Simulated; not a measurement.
# Ti3Ge2: one candidate of a structure search

Aim: relax a trial structure of Ti3Ge2 and see where it ends.

Method: DFT PBE, scalar-relativistic, plane waves, PAW.

2 further runs of the same task are left out: 1 that didn't finish, 1 set aside as unsound or not needed. Runs told in other sessions of the task aren't counted.

## Step 1: The starting structure

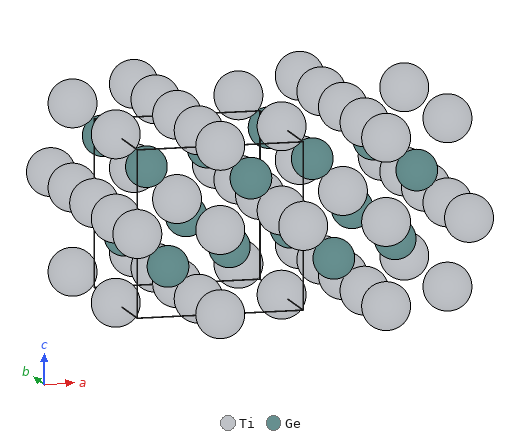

Start, viewed slightly off an axis; titanium light grey, germanium teal. 2×2×1 cells are drawn. Atoms on the faces are drawn again on the opposite ones.

Coordinates:

```cif
data_structure
_symmetry_space_group_name_H-M 'Pn-3m:1'
_symmetry_Int_Tables_number 224
_cell_length_a 5.7020
_cell_length_b 5.7020
_cell_length_c 5.7020
_cell_angle_alpha 90.000
_cell_angle_beta 90.000
_cell_angle_gamma 90.000
_cell_volume 185.39
loop_
_atom_site_label
_atom_site_type_symbol
_atom_site_symmetry_multiplicity
_atom_site_Wyckoff_symbol
_atom_site_fract_x
_atom_site_fract_y
_atom_site_fract_z
_atom_site_occupancy
Ti1 Ti 6 d 0.00000 0.50000 0.50000 1
Ge1 Ge 4 b 0.25000 0.25000 0.25000 1
```

Recipe of the guess: species swapped into a database cell of Mg3P2 (Pn-3m, No. 224), with Ti on the Mg sites and Ge on the P sites. Its size is a rough estimate.

## Step 2: Probe: one point on a coarse mesh

input.yaml

```yaml
crystal:
  lattice:
    - [5.70199719, 0.0, 0.0]
    - [0.0, 5.70199719, 0.0]
    - [0.0, 0.0, 5.70199719]
  atoms:
    - { symbol: Ti, position: [0.0, 0.5, 0.5] }
    - { symbol: Ti, position: [0.0, 0.5, 0.0] }
    - { symbol: Ti, position: [0.5, 0.0, 0.5] }
    - { symbol: Ti, position: [0.0, 0.0, 0.5] }
    - { symbol: Ti, position: [0.5, 0.0, 0.0] }
    - { symbol: Ti, position: [0.5, 0.5, 0.0] }
    - { symbol: Ge, position: [0.25, 0.25, 0.25] }
    - { symbol: Ge, position: [0.25, 0.75, 0.75] }
    - { symbol: Ge, position: [0.75, 0.75, 0.25] }
    - { symbol: Ge, position: [0.75, 0.25, 0.75] }
basis:
  ecutwfc: 420
kpoints:
  mp_grid: { grid: [4, 4, 4] }
hamiltonian:
  xc: pbe
scf:
  occupations: { method: gaussian, width: 0.1 }
  lower_state_search: "off"
output:
  forces: true
  stress: true
  eigenvalues: true
```

Launch:

```
> dft run input.yaml --threads 1 --pin off --max-ram 2560MiB --backend cpu --events-out ev --progress --plain --runs-dir out
```

Log (excerpt; [...] marks lines left out):

```text
Warning: RAYON_NUM_THREADS=1 ignored (pool sized by the plan → 1); use --threads N
[...]
Pseudopotentials: kind: paw
Pseudopotential: Ti, paw, valence charge 12, recommended cutoff 420 eV (normal), Ti.paw
Pseudopotential: Ge, paw, valence charge 14, recommended cutoff 420 eV (normal), Ge.paw
Functional definition: PBE
[...]
Crystal: 10 atoms, lattice volume = 185.388 Å³
Basis set: ecut = 420 eV, 3695 PW (Γ), exchange–correlation on 80×80×80 points (8 copies of the dense FFT grid, shifted against one another)
Bands: 77, of which v1, the nominal top of the filled ones, is band 64 counted from 1 (63 counted from 0)
Symmetry: 48 space group operations
Space group: Pn-3m (ITA 224), of the structure as read, at distance tolerance 5.7e-5 Å
k-points: 10 of 64
[...]
SCF iter   1: F=—  HF=-32176.869398 eV  |F-HF|=—  |Δ(HF+E_count)|=         —  Δρ=6.03e-3  dr2=2.27e-2  ethr=1.77e-3  ⟨swp⟩=5.4  Hψ=2884  notcnv=0
[...]
SCF iter   8: F=-32176.872065 eV  HF=-32176.872065 eV  |F-HF|=2.62e-8  |Δ(HF+E_count)|=   1.88e-7  Δρ=4.61e-6  dr2=2.63e-8  ethr=7.81e-11  ⟨swp⟩=8.7  Hψ=2825  notcnv=0
[...]
SCF converged after 8 iterations
Free energy (F): -32176.872065 eV
[...]
E sigma→0 (E₀):  -32176.839424 eV
Entropy (-TS):   -0.065282 eV (-6.528 meV/atom)
Fermi energy:    11.218014 eV
[...]
--- Forces (eV/Å), atoms counted from 1 ---
  atom   1  Ti     0.00000000     0.00000000     0.00000000
  atom   2  Ti    -0.00000000     0.00000000     0.00000000
  atom   3  Ti    -0.00000000    -0.00000000    -0.00000000
  atom   4  Ti    -0.00000000     0.00000000    -0.00000000
  atom   5  Ti     0.00000000     0.00000000    -0.00000000
  atom   6  Ti     0.00000000    -0.00000000     0.00000000
  atom   7  Ge     0.00000000    -0.00000000    -0.00000000
  atom   8  Ge     0.00000000    -0.00000000     0.00000000
[...]
--- Stress (GPa, compression-positive) ---
       16.335439      -0.000000       0.000000
       -0.000000      16.335439       0.000000
        0.000000       0.000000      16.335439
  P = ⅓ Tr σ = 16.3354 GPa (163.354 kbar)
--- Band table (eV; the first three rows and the last of 10) ---
[...]
```

It took 19 s on 1 thread of AMD EPYC (Zen 3), shared host; peak memory 0.51 GiB.

Read-out: pressure 16.3 GPa, largest force 0.00 eV/Å, gap on this mesh none (metal). A guess like this is first relaxed loosely on the coarse mesh.

## Step 3: A loose first relaxation

Changes to input.yaml since step 2:

```diff
@@ -29 +29,6 @@
   eigenvalues: true
+relax:
+  adjacent_minimum: "off"
+  f_tol: 0.04
+  max_steps: 70
+  cell: { stress_tol: 0.4 }
```

Launch:

```
> dft run input.yaml --threads 1 --pin off --max-ram 2560MiB --backend cpu --events-out ev --progress --plain --runs-dir out
```

Log (excerpt; [...] marks lines left out):

```text
Warning: RAYON_NUM_THREADS=1 ignored (pool sized by the plan → 1); use --threads N
[...]
[... 4 set-up lines as earlier in the session ...]
[...]
Crystal: 10 atoms, lattice volume = 185.388 Å³
Basis set: ecut = 420 eV, 3695 PW (Γ), exchange–correlation on 80×80×80 points (8 copies of the dense FFT grid, shifted against one another)
Bands: 77, of which v1, the nominal top of the filled ones, is band 64 counted from 1 (63 counted from 0)
[... 2 set-up lines as earlier in the session ...]
k-points: 10 of 64
[...]
SCF iter   1: F=—  HF=-32176.869398 eV  |F-HF|=—  |Δ(HF+E_count)|=         —  Δρ=6.03e-3  dr2=2.27e-2  ethr=1.77e-3  ⟨swp⟩=5.4  Hψ=2884  notcnv=0
[...]
  F+E_penalty+E_count = -32178.11180367 eV   max|allowed force component| = 7.748e-18 eV/Å   (the final SCF, on the basis selected at the relaxed cell)
  cell:  # Å, volume = 213.3618 Å³
    - [5.975471947595685, -1.0512367613113662e-33, 2.0543252740130515e-33]
    - [-1.0512367613113662e-33, 5.975471947595685, 0.0]
    - [2.0543252740130515e-33, 0.0, 5.975471947595685]
  atoms:
    - { symbol: Ti, position: [7.036752066176838e-37, 0.5, 0.5] }
    - { symbol: Ti, position: [-3.518376033088472e-36, 0.5, -3.448008512426684e-36] }
    - { symbol: Ti, position: [0.5, 4.978502086820141e-36, 0.5] }
    - { symbol: Ti, position: [-7.740427272794607e-36, -8.268183677757865e-37, 0.5] }
    - { symbol: Ti, position: [0.5, -1.354574772739077e-36, 8.514470000074061e-36] }
    - { symbol: Ti, position: [0.5, 0.5, -2.7443333058090073e-36] }
    - { symbol: Ge, position: [0.25, 0.25, 0.25] }
    - { symbol: Ge, position: [0.25, 0.7500000000000001, 0.7500000000000001] }
    - { symbol: Ge, position: [0.7500000000000001, 0.7500000000000001, 0.25] }
    - { symbol: Ge, position: [0.7500000000000001, 0.25, 0.7500000000000001] }
```

Wall time 71 s (1 thread of AMD EPYC (Zen 3), shared host); peak memory 0.54 GiB.

Relaxation path:

| step | energy from step 1 (eV/cell) | largest force component (eV/Å) | pressure (GPa) | volume (Å³) |
| --- | --- | --- | --- | --- |
| 1 | 0.0000 | 0.0000 | 16.34 | 185.39 |
| 2 | -1.2316 | 0.0000 | -0.37 | 213.36 |
| 3 | -1.2397 | 0.0000 | -0.27 | 213.36 |

Step 1 is the start. Step 3 repeats the geometry before it on a plane-wave basis chosen anew for that cell, so its energy need not be comparable with the rows above.

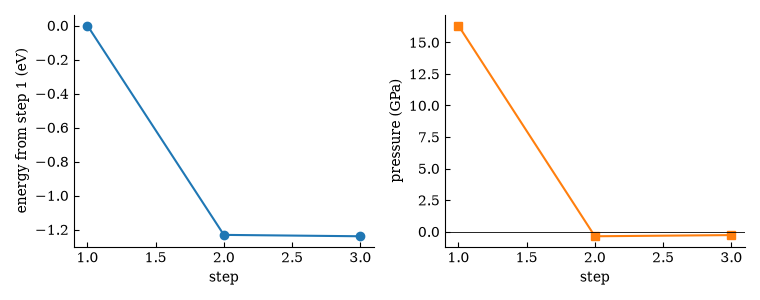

Energy and pressure along the relaxation.

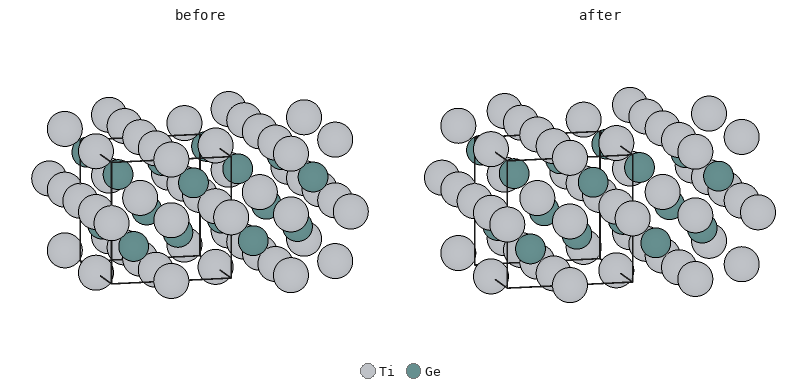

Before and after, at one scale.

|  | before | after | change |
| --- | --- | --- | --- |
| a (Å) | 5.702 | 5.975 | +4.8 % |
| b (Å) | 5.702 | 5.975 | +4.8 % |
| c (Å) | 5.702 | 5.975 | +4.8 % |
| volume (Å³/atom) | 18.54 | 21.34 | +15.1 % |
| shortest distance (Å) | 2.469 | 2.587 | +4.8 % |
| space group (0.01 Å) | Pn-3m | Pn-3m | same |

The run keeps the 48 symmetry operations of the start, so it could not have lowered the symmetry.

## Step 4: Spin check on a coarse mesh

input.yaml

```yaml
crystal:
  lattice:
    - [5.9754719476, 0.0, 0.0]
    - [0.0, 5.9754719476, 0.0]
    - [0.0, 0.0, 5.9754719476]
  atoms:
    - { symbol: Ti, position: [0.0, 0.5, 0.5], spin: 1.0 }
    - { symbol: Ti, position: [0.0, 0.5, 0.0], spin: 1.0 }
    - { symbol: Ti, position: [0.5, 0.0, 0.5], spin: 1.0 }
    - { symbol: Ti, position: [0.0, 0.0, 0.5], spin: 1.0 }
    - { symbol: Ti, position: [0.5, 0.0, 0.0], spin: 1.0 }
    - { symbol: Ti, position: [0.5, 0.5, 0.0], spin: 1.0 }
    - { symbol: Ge, position: [0.25, 0.25, 0.25] }
    - { symbol: Ge, position: [0.25, 0.75, 0.75] }
    - { symbol: Ge, position: [0.75, 0.75, 0.25] }
    - { symbol: Ge, position: [0.75, 0.25, 0.75] }
basis:
  ecutwfc: 420
kpoints:
  mp_grid: { grid: [4, 4, 4] }
hamiltonian:
  xc: pbe
scf:
  occupations: { method: gaussian, width: 0.1 }
  lower_state_search: "off"
output:
  forces: true
  stress: true
  eigenvalues: true
  populations: true
magnetization:
  spin_polarized: true
```

Launch:

```
> dft run input.yaml --threads 1 --pin off --max-ram 2560MiB --backend cpu --events-out ev --progress --plain --runs-dir out
```

Log (excerpt; [...] marks lines left out):

```text
[...]
SCF converged after 21 iterations
Magnetization: -0.0001 μB (64.0000 up, 64.0000 down)
Absolute magnetization: 0.0001 μB (∫|ρ↑−ρ↓|, with the PAW one-centre terms)
Spin contamination: 0.0000 ħ² per cell (⟨S²⟩ above its minimum at these occupations)
[...]
Free energy (F): -32178.111804 eV
[...]
E sigma→0 (E₀):  -32178.074130 eV
Entropy (-TS):   -0.075347 eV (-7.535 meV/atom)
Fermi energy:    9.377732 eV
[...]
--- Forces (eV/Å), atoms counted from 1 ---
  atom   1  Ti     0.00000000    -0.00000000     0.00000000
  atom   2  Ti     0.00000000     0.00000000     0.00000000
  atom   3  Ti     0.00000000     0.00000000    -0.00000000
  atom   4  Ti     0.00000000    -0.00000000     0.00000000
  atom   5  Ti     0.00000000    -0.00000000    -0.00000000
  atom   6  Ti    -0.00000000    -0.00000000     0.00000000
  atom   7  Ge     0.00000000     0.00000000     0.00000000
  atom   8  Ge     0.00000000    -0.00000000     0.00000000
[...]
--- Stress (GPa, compression-positive) ---
       -0.273125       0.000000       0.000000
        0.000000      -0.273125       0.000000
        0.000000       0.000000      -0.273125
  P = ⅓ Tr σ = -0.2731 GPa (-2.731 kbar)
--- Band table (eV; the first three rows and the last of 20) ---
[...]
--- Löwdin populations: 10 sites ---
  site symbol       q [e]    m [muB]
     0     Ti     11.3466    -0.0000
     1     Ti     11.3466    -0.0000
     2     Ti     11.3466    -0.0000
     3     Ti     11.3466    -0.0000
     4     Ti     11.3466    -0.0000
     5     Ti     11.3466    -0.0000
     6     Ge     14.8265     0.0000
     7     Ge     14.8265     0.0000
     8     Ge     14.8265     0.0000
     9     Ge     14.8265     0.0000
  spilling = 0.004798 (of n_electrons = 128.000000)
```

It took 97 s on 1 thread of AMD EPYC (Zen 3), shared host; peak memory 0.7 GiB.

Per atom:

```csv
atom,Löwdin electrons
Ti1,11.35
Ti2,11.35
Ti3,11.35
Ti4,11.35
Ti5,11.35
Ti6,11.35
Ge7,14.83
Ge8,14.83
Ge9,14.83
Ge10,14.83
```

The Löwdin counts miss 0.61 of the 128 electrons, which the atomic orbitals do not span, so they are no charges.

The same cell is solved with trial moments on Ti. The largest site moment that stays is 0.00 μB and the cell's total 0.00 μB. The workflow keeps spin only above 0.25 μB on a site, so the next run goes without spin.

## Step 5: Relaxation on the finer mesh

The end of the coarse run is made exact in the group found at a tolerance of 0.06 Å and reduced to its primitive cell.

input.yaml

```yaml
crystal:
  lattice:
    - [5.9754719476, 0.0, 0.0]
    - [0.0, 5.9754719476, 0.0]
    - [0.0, 0.0, 5.9754719476]
  atoms:
    - { symbol: Ti, position: [0.0, 0.5, 0.5] }
    - { symbol: Ti, position: [0.0, 0.5, 0.0] }
    - { symbol: Ti, position: [0.5, 0.0, 0.5] }
    - { symbol: Ti, position: [0.0, 0.0, 0.5] }
    - { symbol: Ti, position: [0.5, 0.0, 0.0] }
    - { symbol: Ti, position: [0.5, 0.5, 0.0] }
    - { symbol: Ge, position: [0.25, 0.25, 0.25] }
    - { symbol: Ge, position: [0.25, 0.75, 0.75] }
    - { symbol: Ge, position: [0.75, 0.75, 0.25] }
    - { symbol: Ge, position: [0.75, 0.25, 0.75] }
basis:
  ecutwfc: 420
kpoints:
  mp_grid: { grid: [6, 6, 6] }
hamiltonian:
  xc: pbe
scf:
  occupations: { method: gaussian, width: 0.1 }
output:
  forces: true
  stress: true
  eigenvalues: true
relax:
  adjacent_minimum: "off"
  f_tol: 0.01
  max_steps: 80
  cell: { stress_tol: 0.05 }
```

Launch:

```
> dft run input.yaml --threads 1 --pin off --max-ram 2560MiB --backend cpu --events-out ev --progress --plain --runs-dir out
```

Log (excerpt; [...] marks lines left out):

```text
Warning: RAYON_NUM_THREADS=1 ignored (pool sized by the plan → 1); use --threads N
[...]
[... 4 set-up lines as earlier in the session ...]
[...]
Crystal: 10 atoms, lattice volume = 213.362 Å³
Basis set: ecut = 420 eV, 4139 PW (Γ), exchange–correlation on 80×80×80 points (8 copies of the dense FFT grid, shifted against one another)
Bands: 77, of which v1, the nominal top of the filled ones, is band 64 counted from 1 (63 counted from 0)
[... 1 set-up line as earlier in the session ...]
Space group: Pn-3m (ITA 224), of the structure as read, at distance tolerance 6.0e-5 Å
k-points: 20 of 216
[...]
SCF iter   1: F=—  HF=-32178.098843 eV  |F-HF|=—  |Δ(HF+E_count)|=         —  Δρ=4.20e-3  dr2=1.22e-2  ethr=1.77e-3  ⟨swp⟩=5.2  Hψ=5786  notcnv=0
[...]
--- Relaxed structure (3 steps of the walk, 3 accepted, 1 SCFs on fresh bases) ---
  F+E_penalty+E_count = -32178.10383899 eV   max|allowed force component| = 5.985e-18 eV/Å   (the final SCF, on the basis selected at the relaxed cell)
  cell:  # Å, volume = 212.7894 Å³
    - [5.9701234721459, 0.0, -8.024708101613482e-35]
    - [4.81482486096809e-35, 5.9701234721459, 0.0]
    - [-7.222237291452133e-35, 0.0, 5.9701234721459]
  atoms:
    - { symbol: Ti, position: [9.874290704648481e-36, 0.5, 0.5] }
    - { symbol: Ti, position: [1.8166428683099228e-36, 0.5, -7.291751622728253e-36] }
    - { symbol: Ti, position: [0.5, -2.658866410057421e-36, 0.5] }
    - { symbol: Ti, position: [7.18840809253563e-36, -1.4837927672580478e-36, 0.5] }
    - { symbol: Ti, position: [0.5, -1.148057440743941e-36, 6.976999754121279e-36] }
    - { symbol: Ti, position: [0.5, 0.5, -1.5003172403599132e-36] }
    - { symbol: Ge, position: [0.25, 0.25, 0.25] }
    - { symbol: Ge, position: [0.25, 0.75, 0.75] }
    - { symbol: Ge, position: [0.75, 0.75, 0.25] }
    - { symbol: Ge, position: [0.75, 0.25, 0.75] }
```

It took 3.1 min on 1 thread of AMD EPYC (Zen 3), shared host; peak memory 0.64 GiB.

Step by step:

```csv
step,E - E(step 1) (eV/cell),largest force component (eV/Å),pressure (GPa),volume (Å³)
1,0.0000,0.0000,-0.24,213.36
2,-0.0005,0.0000,0.09,212.57
3,-0.0005,0.0000,0.00,212.79
4,-0.0004,0.0000,0.00,212.79
```

Step 1 is the start. Step 4 repeats the geometry before it on a plane-wave basis chosen anew for that cell, so its energy need not be comparable with the rows above.

|  | before | after | change |
| --- | --- | --- | --- |
| a (Å) | 5.975 | 5.970 | -0.1 % |
| b (Å) | 5.975 | 5.970 | -0.1 % |
| c (Å) | 5.975 | 5.970 | -0.1 % |
| volume (Å³/atom) | 21.34 | 21.28 | -0.3 % |
| shortest distance (Å) | 2.587 | 2.585 | -0.1 % |
| space group (0.01 Å) | Pn-3m | Pn-3m | same |

The run keeps the 48 symmetry operations of the start, so it could not have lowered the symmetry.

[end of part 1 of 2]
